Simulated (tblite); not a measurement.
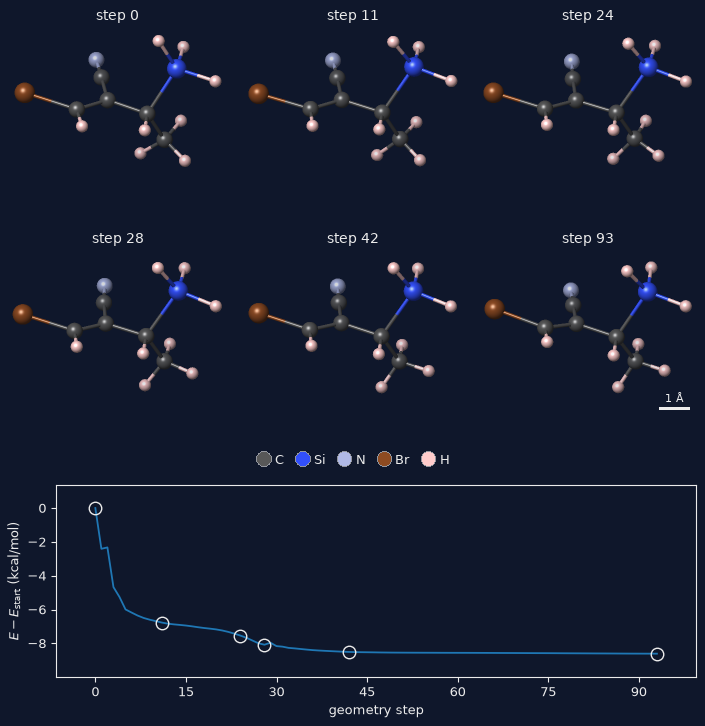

Frames of a relaxation of C5H8BrNSi, marked on the history of the run. A ball-and-stick model, seen at a tilt.

Method: GFN2-xTB geometry optimisation, gas phase (tblite). 

> What happens along the run?

After 93 geometry steps the energy has fallen by 8.61 kcal/mol. An H atom moves most after the best rigid fit: 0.61 Å. By element the largest moves are H 0.61 Å, N 0.33 Å, Br 0.25 Å, C 0.19 Å, Si 0.12 Å. Some distances before and after: C–Si 1.859 → 1.927 Å, Br–C 1.929 → 1.888 Å, C–C 1.443 → 1.414 Å, H–Si 1.487 → 1.461 Å. Bond angles that change, for instance: Br–C–H 121.6° → 113.5°, C–Si–H 113.4° → 106.9°, H–C–H 114.7° → 108.3°. Among other motions, groups turn about C–C by about 30°. From step 0 to 11: an H atom moves most (0.16 Å), energy −6.77 kcal/mol. From step 11 to 24: an H atom moves most (0.21 Å), energy −0.77 kcal/mol. From step 24 to 28: an H atom moves most (0.25 Å), energy −0.54 kcal/mol. From step 28 to 42: an H atom moves most (0.11 Å), energy −0.43 kcal/mol. From step 42 to 93: the N atom moves most (0.17 Å), energy −0.10 kcal/mol.

```csv
step,"E − E(0), kcal/mol"
0,0.00
1,-2.41
2,-2.33
3,-4.68
4,-5.26
5,-6.00
6,-6.18
7,-6.36
8,-6.50
9,-6.60
10,-6.68
14,-6.91
19,-7.13
23,-7.42
27,-7.99
32,-8.27
36,-8.40
41,-8.50
45,-8.53
49,-8.55
54,-8.56
58,-8.56
62,-8.56
67,-8.57
71,-8.58
76,-8.58
80,-8.59
84,-8.60
89,-8.61
93,-8.61
```

Cost: the GFN2-xTB geometry optimisation behind this (16 atoms in its input) took 0.45 s of wall time on one thread of AMD EPYC 9R45, with a peak memory of 0.18 GiB. The host was shared, so the time is rough.
